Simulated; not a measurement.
# As2PtS2 (heterobilayer): band gap by G0W0 on PBE, part 2 of 3

Wanted: the gap of As2PtS2 (heterobilayer) with a many-body correction, and the time that it takes.

PBE, then G0W0 on it, plane waves, PAW. Known limits of the many-body steps: finite bands, screening cutoff and k mesh; no spin-orbit coupling in G0W0; no spin polarisation.

So far: The structure; Relaxation.

## (3) Bands along the symmetry lines

Levels along a band path and on the mesh show where this functional puts the band edges.

This step: DFT, PBE, plane waves, PAW; PAW set soft_1.

The cell differs from the one that the last finished run ended in (c 41.300 → 35.100 Å).

Contents of input.yaml:

```yaml
crystal:
  lattice:
    - [3.6008887354, 0.0, 0.0]
    - [-1.8004443677, 3.1184611211, 0.0]
    - [0.0, 0.0, 35.1]
  atoms:
    - { symbol: Pt, position: [0.0, 0.0, 0.4502861351] }
    - { symbol: S, position: [0.3333333333, 0.6666666667, 0.4844125448] }
    - { symbol: S, position: [0.6666666667, 0.3333333333, 0.4152999303] }
    - { symbol: As, position: [0.0, 0.0, 0.5847000697] }
    - { symbol: As, position: [0.6666666667, 0.3333333333, 0.545929321] }
  periodic: [true, true, false]
kpoints:
  mp_grid: { grid: [6, 6, 1] }
  band_path:
    path:
      - [0, 0, 0]
      - [0.5, 0, 0]
      - [0.3333333333333, 0.3333333333333, 0]
      - [0, 0, 0]
    npoints: 10
hamiltonian:
  xc: pbe
  pseudopotentials: { kind: paw, paw: { folder: soft_1 } }
scf:
  occupations: { method: fermi_dirac, width: 0.02 }
  n_extra_bands: 5
output:
  eigenvalues: true
  forces: true
  stress: true
  write_density: true
  write_potential: true
  elf: true
  volumetric_format: npy
```

The run is started by

```bash
$ dft run input.yaml --threads 4 --pin off --max-ram 17510MiB --backend cpu --events-out ev --progress --plain --runs-dir out
```

Numbers of over 12 decimals in the logs are rounded to 6 here.

The log of the run:

```text
[...]
Crystal: 5 atoms, lattice volume = 394.146 Å³
Basis set: ecut = 420 eV, 7593 PW (Γ), exchange–correlation on 50×50×480 points (8 copies of the dense FFT grid, shifted against one another)
Bands: 35, of which v1, the nominal top of the filled ones, is band 30 counted from 1 (29 counted from 0)
Symmetry: 6 space group operations
[...]
k-points: 7 of 36 (time reversal used)
[...]
SCF iter   1: F=—  HF=-24043.421630 eV  |F-HF|=—  |Δ(HF+E_count)|=         —  Δρ=3.92e-2  dr2=8.00e0  ethr=3.10e-3  ⟨swp⟩=15.4  Hψ=1652  notcnv=0
[...]
SCF iter  11: F=-24042.094399 eV  HF=-24042.094399 eV  |F-HF|=6.27e-8  |Δ(HF+E_count)|=   1.14e-7  Δρ=2.31e-6  dr2=8.51e-8  ethr=1.67e-10  ⟨swp⟩=21.9  Hψ=2945  notcnv=0
SCF 1 converged in 11 iterations: F = -24042.094399 eV  dr2 = 8.51e-8
[...]
NSCF: frozen V_eff on 31 k-points
WARN: The input density's exchange-correlation potential varies sharply where the density is thin. Do not read a vacuum level from v_tot or v_xc, or from such a field of the output density. On a cell that repeats whose density bears no net charge and no dipole along the vacuum's axis use v_es (v_loc + v_h of the components); under efield.dipole_correction with no amplitude use v_es + v_field, which holds any external [...]
SCF converged after 11 iterations
Free energy (F): -24042.094399 eV
[...]
Internal energy: -24042.094399 eV  (E = F + TS)
E sigma→0 (E₀):  -24042.094399 eV
Entropy (-TS):   -0.000000 eV (-0.000 meV/atom)
Fermi energy:    -4.655196 eV
[...]
--- Forces (eV/Å), atoms counted from 1 ---
  atom   1  Pt     0.00000000     0.00000000    -0.10596496
  atom   2  S     -0.00000000     0.00000000    -0.02653838
  atom   3  S      0.00000000     0.00000000    -0.10704593
  atom   4  As     0.00000000    -0.00000000     0.13399602
  atom   5  As     0.00000000     0.00000000     0.10566921
  max |Σ_I F_I| component: 1.16e-4 eV/Å
--- 2D stress c σ (N/m, compression-positive) ---
        2.491872       0.000000       0.000000
        0.000000       2.491872       0.000000
        0.000000       0.000000       0.000000
  P = ½ c Tr σ = 2.4919 N/m
--- Band table (eV; the first three rows and the last of 7) ---
  k-point 0: bands = [... 26 lower, -6.6893, -5.7727, -5.7727, -4.9104, -3.2979, -3.2979, -3.2018, -2.0445, ... 1 higher]
  k-point 1: bands = [... 26 lower, -6.7559, -6.3607, -6.2812, -5.2413, -3.8459, -3.5474, -2.9491, -1.4592, ... 1 higher]
  k-point 2: bands = [... 26 lower, -7.5228, -6.9794, -6.9365, -5.9173, -4.3599, -3.5964, -2.9439, -1.6359, ... 1 higher]
  k-point 6: bands = [... 26 lower, -7.9129, -7.3056, -7.0874, -6.7993, -4.3356, -3.8073, -2.5449, -1.1838, ... 1 higher]
```

Elapsed: 8.9 s, on 4 threads of Arm Neoverse V1, shared host; peak memory 0.8 GiB.

This step gave:

```yaml
filled_bands: 30
gap: 0.3449 eV
valence_top_at: k = (0.033, 0.033, 0.000)
conduction_bottom_at: k = (0.300, 0.000, 0.000)
least_direct_gap: 0.9843 eV
cell_height: 35.10 Å
thickness_between_outer_atoms: 5.946 Å
ionisation_potential_top_face: 4.476 eV
electron_affinity_top_face: 4.131 eV
```

Over mesh and path the gap is 0.345 eV, from k = (0.033, 0.033, 0.000) to k = (0.300, 0.000, 0.000). The least direct gap found is 0.984 eV, at k = (0.100, 0.100, 0.000). The program's warnings for this run: xc potential rough in thin density.

The electronic bands at the labelled points (eV, zero at the top of the highest nominally filled band):

| point | band 27 | band 28 | band 29 | band 30 | band 31 | band 32 | band 33 | band 34 |
| --- | --- | --- | --- | --- | --- | --- | --- | --- |
| Γ | -1.95 | -1.03 | -1.03 | -0.17 | 1.44 | 1.44 | 1.54 | 2.70 |
| M | -3.45 | -2.99 | -2.80 | -1.73 | 0.95 | 1.26 | 1.42 | 2.84 |
| K | -3.17 | -2.56 | -2.35 | -2.06 | 0.41 | 0.93 | 2.20 | 3.56 |
| Γ | -1.95 | -1.03 | -1.03 | -0.17 | 1.44 | 1.44 | 1.54 | 2.70 |

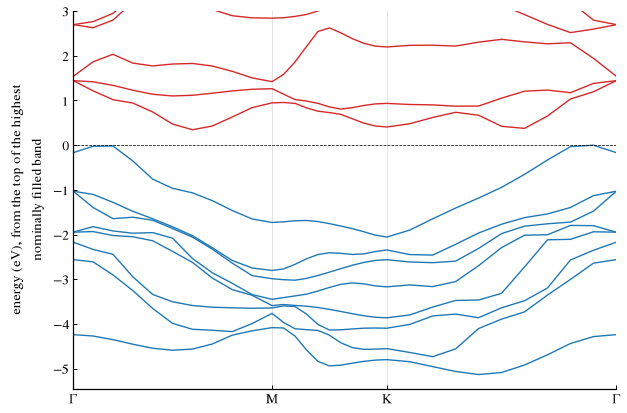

Electronic bands along the path; lines of filled and empty bands in two colours.

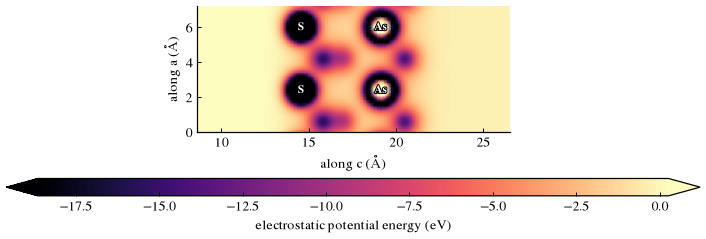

Electrostatic potential energy in the ca plane at fractional y = 0.333, with atoms of S and As within 0.2 Å of it. With pseudopotentials it is smooth inside the atoms' cores, unlike the true potential. The far vacuum is left out of the map.

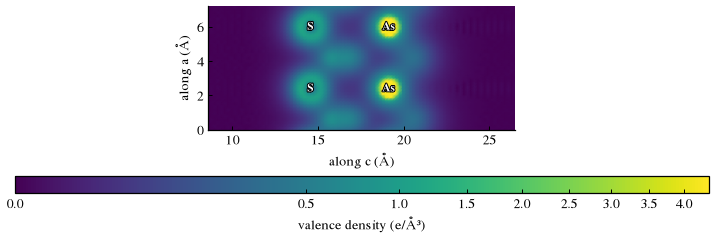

Valence density in the ca plane at fractional y = 0.333, with atoms of S and As within 0.2 Å of it. It is the smooth field of the valence electrons, not physical close to the nuclei. The colour scale is stretched toward low values. The far vacuum is left out of the map.

## (4) The quasiparticle correction

G0W0 replaces the xc potential by a self-energy built once from the orbitals of the start. Levels are corrected in the window of bands that the input names, at points of the mesh.

This step: G0W0 on PBE, plane waves, PAW; PAW set soft_1.

input.yaml, the sections that differ from step 3:

```yaml
kpoints:
  mp_grid: { grid: [6, 6, 1] }
scf:
  occupations: { method: fixed }
  convergence: { dr2_threshold: 1.0e-10 }
gw:
  n_empty_bands: 581
  ecut_chi: 75.0
  qp_bands: [v2, c2]
  qp_kpoints: band_edges
  screening: { model: contour_deformation }
# crystal, hamiltonian: as in step 3
# output: removed
```

The log of the run:

```text
[...]
Crystal: 5 atoms, lattice volume = 394.146 Å³
Basis set: ecut = 420 eV, 7593 PW (Γ)
Bands: 36, of which v1, the nominal top of the filled ones, is band 30 counted from 1 (29 counted from 0)
Symmetry: 6 space group operations
[...]
k-points: 7 of 36 (time reversal used)
[...]
SCF iter   1: F=—  HF=-24043.414126 eV  |F-HF|=—  |Δ(HF+E_count)|=         —  Δρ=3.89e-2  dr2=7.88e0  ethr=3.10e-3  ⟨swp⟩=7.4  Hψ=1199  notcnv=0  defer=25
[...]
SCF iter  19: F=-24042.094437 eV  HF=-24042.094437 eV  |F-HF|=2.18e-11  |Δ(HF+E_count)|=  1.09e-11  Δρ=6.82e-8  dr2=3.64e-11  ethr=1.00e-12  ⟨swp⟩=22.7  Hψ=1558  notcnv=0
SCF 1 converged in 19 iterations: F = -24042.094437 eV  dr2 = 3.64e-11
[...]
G₀W₀ screening: q 1/7
[... further progress lines ...]
SCF converged after 19 iterations
Free energy (F): -24042.094437 eV
[...]
Internal energy: -24042.094437 eV  (E = F + TS)
E sigma→0 (E₀):  -24042.094437 eV
Fermi energy:    -4.910444 eV
[...]
--- Band table (eV; the first three rows and the last of 7) ---
  k-point 0: bands = [... 26 lower, -6.6892, -5.7728, -5.7728, -4.9104, -3.2979, -3.2979, -3.2019, -2.0446, ... 2 higher]
  k-point 1: bands = [... 26 lower, -6.7559, -6.3607, -6.2812, -5.2413, -3.8459, -3.5474, -2.9491, -1.4593 (-1.4593°), ... 2 higher]
  k-point 2: bands = [... 26 lower, -7.5228, -6.9795, -6.9365, -5.9174, -4.3599, -3.5963, -2.9439, -1.6359, ... 2 higher]
  k-point 6: bands = [... 26 lower, -7.9130, -7.3056, -7.0874, -6.7993, -4.3356, -3.8073, -2.5449, -1.1838, ... 2 higher]
  ° read free of the cell's end (the report's vacuum.weakly_bound_levels)
--- G₀W₀: contour deformation, 8 samples at zero and on the imaginary axis and 2 off it, 36 q-points, 581 empty bands' worth ---
  eigenvalues of the whole cell's RPA ε∞ on this k-mesh (on a slab, of 1 + 4πα/V) = 1.2243, 5.9355, 5.9355; static W/v taken at q = 0 is 0.360572
  bands read: the sum over 611 bands ends inside a degenerate multiplet in 1 slot, whose members it reads at an even weight; the widest, k=0: bands 611 to 612 (counted from 1) at 1/2 each
  gw.qp_kpoints: band_edges: 6 of 7 stored k-points solved, in 1 pass; an edge of the gap read off the rows below is read off those points alone
    valence top: of the k-points left out ik 3 came nearest to being solved in a further pass, in band 30 (counted from 1, as in the quasiparticle table): it holds the edge there only if its correction is more favourable than any solved in that band by at least 1.496 eV; those differ by 0.136 eV
    conduction bottom: of the k-points left out ik 3 came nearest to being solved in a further pass, in band 31 (counted from 1, as in the quasiparticle table): it holds the edge there only if its correction is more favourable than any solved in that band by at least 0.524 eV; those differ by 0.089 eV
    ik  band        ε_KS         Σx   Σc(E_QP)       V_xc       Z   E_QP_lin       E_QP  E_QP is
     0    29     -5.7728   -16.4495     1.0847   -15.0475  0.7266    -6.0934    -6.0901  root
     0    30     -4.9104   -14.4322     0.2057   -14.0362  0.7282    -5.1017    -5.1007  root
     0    31     -3.2979   -16.2901    -2.9293   -19.6936  0.6881    -2.8147    -2.8236  root
     0    32     -3.2979   -16.2901    -2.9293   -19.6936  0.6881    -2.8147    -2.8236  root
     1    29     -6.2812   -17.6914     1.5440   -15.8799  0.7140    -6.5508    -6.5488  root
     1    30     -5.2413   -17.2704     0.6459   -16.4999  0.7206    -5.3663    -5.3658  root
     1    31     -3.8459   -15.3361    -2.7358   -18.4571  0.7116    -3.4545    -3.4608  root
     1    32     -3.5474   -16.3816    -2.9653   -19.8363  0.6944    -3.0447    -3.0580  root
     2    29     -6.9365   -22.9412     3.1022   -19.6221  0.6778    -7.1558    -7.1534  root
     2    30     -5.9174   -16.1695     1.2101   -14.6990  0.7112    -6.1801    -6.1778  root
     2    31     -4.3599   -15.4362    -2.9365   -18.7986  0.7185    -3.9263    -3.9340  root
     2    32     -3.5963   -16.3028    -3.1147   -19.9126  0.6907    -3.0879    -3.1013  root
     4    29     -6.5110   -19.2669     2.1560   -16.8852  0.6904    -6.7389    -6.7367  root
     4    30     -5.6862   -17.9322     1.2018   -16.5520  0.7137    -5.8659    -5.8647  root
     4    31     -4.3202   -16.1524    -2.8707   -19.4818  0.7144    -3.8516    -3.8614  root
     4    32     -3.6900   -15.4640    -3.0223   -18.9198  0.7016    -3.2471    -3.2566  root
     5    29     -7.0875   -21.3546     2.8391   -18.2779  0.6752    -7.3266    -7.3251  root
     5    30     -6.2802   -19.4559     1.9683   -17.2667  0.7042    -6.5029    -6.5011  root
     5    31     -4.0804   -15.5411    -3.0597   -19.0457  0.7099    -3.6253    -3.6356  root
     5    32     -3.8115   -16.5261    -3.2233   -20.2349  0.6941    -3.3139    -3.3259  root
     6    29     -7.0874   -25.3198     3.5592   -21.5669  0.6927    -7.2801    -7.2811  root
     6    30     -6.7993   -23.8240     3.2433   -20.3775  0.6815    -7.0049    -7.0026  root
     6    31     -4.3356   -16.2256    -3.0280   -19.7267  0.7118    -3.8522    -3.8626  root
     6    32     -3.8073   -15.9404    -3.3166   -19.7327  0.7010    -3.3171    -3.3317  root
```

The job ended after 12 min (4 threads; peak memory 7.2 GiB).

This step gave:

```
bands summed                                    : 611
plane waves in the screening matrix             : 631
q-points in the mesh                            : 36
G0W0 gap over the corrected points              : 1.167 eV
k of the valence top                            : 0, 0, 0
k of the conduction bottom                      : 0, 0.3333, 0
starting gap on the mesh                        : 0.5506 eV
Z at the valence top                            : 0.7282
Z at the conduction bottom                      : 0.7185
least direct G0W0 gap over the corrected points : 1.905 eV
```

Over 6 of 7 irreducible mesh points the G0W0 gap is 1.167 eV, from k = Γ to k = (0.000, 0.333, 0.000). The PBE gap of this run on the mesh is 0.551 eV. The two states that bound the G0W0 gap lie that far apart at the start, so the correction of the gap is 1.167 − 0.551 = +0.616 eV. The program's warnings for this run: metallic iterate.

Labels follow the order of the start: v1 is the top filled band, c1 the lowest empty one; levels that stay degenerate share a row, the window can cut a multiplet, doubted levels are not marked in this list, bands outside the window were not corrected, and the list may be a part of the corrected levels. The levels before and after the correction (eV, zero at the valence-band top of each column):

|  | conduction bottom | valence top |
| --- | --- | --- |
| Kohn-Sham | 0.55 | 0.00 |
| G0W0 | 1.17 | 0.00 |

|  | level | occupation | energy (eV) |
| --- | --- | --- | --- |
| Kohn-Sham | Γ v2 | 2 | -0.862 |
| Kohn-Sham | Γ v1 | 2 | 0.000 |
| Kohn-Sham | Γ c1-c2 | 0 | 1.613 |
| Kohn-Sham | (0 0.333 0) v2 | 2 | -2.026 |
| Kohn-Sham | (0 0.333 0) v1 | 2 | -1.007 |
| Kohn-Sham | (0 0.333 0) c1 | 0 | 0.551 |
| Kohn-Sham | (0 0.333 0) c2 | 0 | 1.314 |
| G0W0 | Γ v2 | 2 | -0.989 |
| G0W0 | Γ v1 | 2 | 0.000 |
| G0W0 | Γ c1-c2 | 0 | 2.277 |
| G0W0 | (0 0.333 0) v2 | 2 | -2.053 |
| G0W0 | (0 0.333 0) v1 | 2 | -1.077 |
| G0W0 | (0 0.333 0) c1 | 0 | 1.167 |
| G0W0 | (0 0.333 0) c2 | 0 | 1.999 |

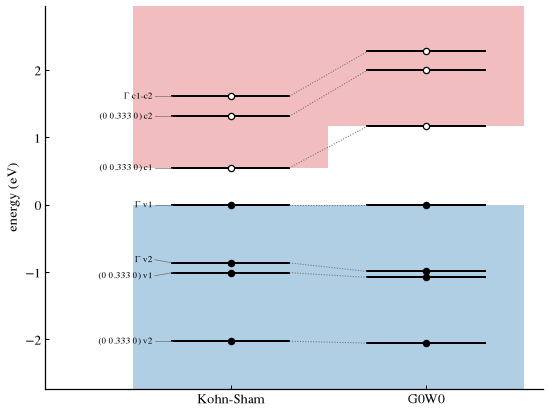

Levels before and after the correction. Shaded: valence and conduction bands. Filled marks are occupied levels, open marks empty ones.

The parts of the quasiparticle energy for the two states that bound the G0W0 gap, in eV on the run's own scale (QP = start + Σx + Σc − Vxc, with Σc at the quasiparticle energy):

| edge | k | band | start | Σx | Σc | Vxc | Z | QP |
| --- | --- | --- | --- | --- | --- | --- | --- | --- |
| valence top | Γ | 30 | −4.910 | −14.432 | 0.206 | −14.036 | 0.728 | −5.101 |
| conduction bottom | (0.000, 0.333, 0.000) | 31 | −4.360 | −15.436 | −2.937 | −18.799 | 0.719 | −3.934 |

(Continued in part 3 of 3.)

[Paths, hosts, dates, memory and timing lines, banners, echoed tables and standing remarks are left out of the program output.]

[Logs are printed without paths, hosts, clocks, repeated set-up lines and the standing remarks that a program may print on its own settings, such as how far it seeks lower states.]

[Runs of the session that timed out or met a known fault of the program may be left out.]

[Cells called generated may have been cut or substituted from an entry of the Crystallography Open Database or the Materials Project.]

[Hosts, paths, dates, database ids (printed as entryN), source tags and the programs' standing remarks are cut or masked in the printed files.]
